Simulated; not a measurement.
**ZrF2: from a guess to a relaxed structure**

Where does this trial cell of ZrF2 go when cell and atoms are let free, and does the end survive a random kick?

Program: an electronic-structure code. Level of theory: DFT PBE+D3(BJ), scalar-relativistic, plane waves, PAW. These are calculated values, not measurements.

### 1 Starting point

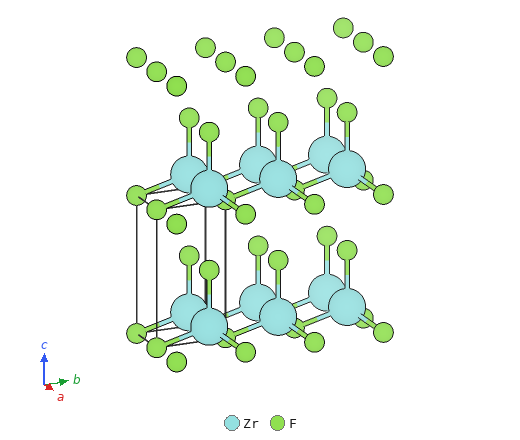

The starting structure, seen slightly off an axis (zirconium light teal, fluorine green). 2×3×2 cells are drawn. Atoms on the faces are drawn again on the opposite ones.

Coordinates:

```cif
data_structure
_symmetry_space_group_name_H-M 'P3m1'
_symmetry_Int_Tables_number 156
_cell_length_a 3.3180
_cell_length_b 3.3180
_cell_length_c 4.9656
_cell_angle_alpha 90.000
_cell_angle_beta 90.000
_cell_angle_gamma 120.000
_cell_volume 47.34
loop_
_atom_site_label
_atom_site_type_symbol
_atom_site_symmetry_multiplicity
_atom_site_Wyckoff_symbol
_atom_site_fract_x
_atom_site_fract_y
_atom_site_fract_z
_atom_site_occupancy
Zr1 Zr 1 b 0.33333 0.66667 0.13947 1
F1 F 1 a 0.00000 0.00000 0.00000 1
F2 F 1 b 0.33333 0.66667 0.54969 1
```

A structure generator made this guess: close-packed anion layers stacked AB|A, with sites between them filled layer by layer (P3m1, No. 156). The dimensions are guesses.

### 2 Probe: one point on a coarse mesh

Contents of input.yaml:

```yaml
crystal:
  lattice:
    - [3.318, 0.0, 0.0]
    - [-1.659, 2.87347229, 0.0]
    - [0.0, 0.0, 4.96564361]
  atoms:
    - { symbol: Zr, position: [0.33333333, 0.66666667, 0.13947349] }
    - { symbol: F, position: [0.0, 0.0, 0.0] }
    - { symbol: F, position: [0.33333333, 0.66666667, 0.54969221] }
basis:
  ecutwfc: 420
kpoints:
  mp_grid: { grid: [6, 6, 4] }
hamiltonian:
  xc: pbe
  dispersion: d3bj
scf:
  occupations: { method: gaussian, width: 0.1 }
  lower_state_search: "off"
output:
  forces: true
  stress: true
  eigenvalues: true
```

Launch:

```
$ dft run input.yaml --threads 1 --pin off --max-ram 2048MiB --backend cpu --events-out ev --progress --plain --runs-dir out
```

The log of the run (excerpt; [...] marks lines left out):

```text
Warning: RAYON_NUM_THREADS=1 ignored (pool sized by the plan → 1); use --threads N
[...]
Pseudopotentials: kind: paw
Pseudopotential: Zr, paw, valence charge 12, recommended cutoff 420 eV (normal), Zr.paw
Pseudopotential: F, paw, valence charge 7, recommended cutoff 420 eV (normal), F.paw
Functional definition: PBE
[...]
Crystal: 3 atoms, lattice volume = 47.343 Å³
Basis set: ecut = 420 eV, 929 PW (Γ), exchange–correlation on 48×48×72 points (8 copies of the dense FFT grid, shifted against one another)
Bands: 17, of which v1, the nominal top of the filled ones, is band 13 counted from 1 (12 counted from 0)
Symmetry: 6 space group operations
Space group: P3m1 (ITA 156), of the structure as read, at distance tolerance 3.6e-5 Å
[...]
Free energy (F): -5802.210725 eV
[...]
E sigma→0 (E₀):  -5802.210724 eV
Entropy (-TS):   -0.000003 eV (-0.001 meV/atom)
Fermi energy:    9.419788 eV
[...]
--- Forces (eV/Å), atoms counted from 1 ---
  atom   1  Zr     0.00000000    -0.00000000     4.30035088
  atom   2  F      0.00000000    -0.00000000    -3.30091493
  atom   3  F     -0.00000000    -0.00000000    -0.99947714
[...]
--- Stress (GPa, compression-positive) ---
       23.568729       0.000000      -0.000000
        0.000000      23.568729       0.000000
       -0.000000       0.000000      -9.249827
  P = ⅓ Tr σ = 12.6292 GPa (126.292 kbar)
--- Band table (eV; the first three rows and the last of 24) ---
  k-point 0: bands = ["-41.1063", "-20.3328", "-18.8293", "-18.8293", "-17.9564", "-14.9936", "-0.8526", "-0.8526", "-0.2291", "2.7042", "3.8567", "3.8567", "8.2881", "10.5728", "10.5728", "11.4499", "13.0428"]
[...]
```

It took 2.2 s on 1 thread of Arm Neoverse V1, shared host; peak memory 0.3 GiB.

The probe gives pressure 12.6 GPa, largest force 4.30 eV/Å, gap on this mesh 0.54 eV. A guess like this is first relaxed loosely on the coarse mesh.

[end of part 1 of 4]
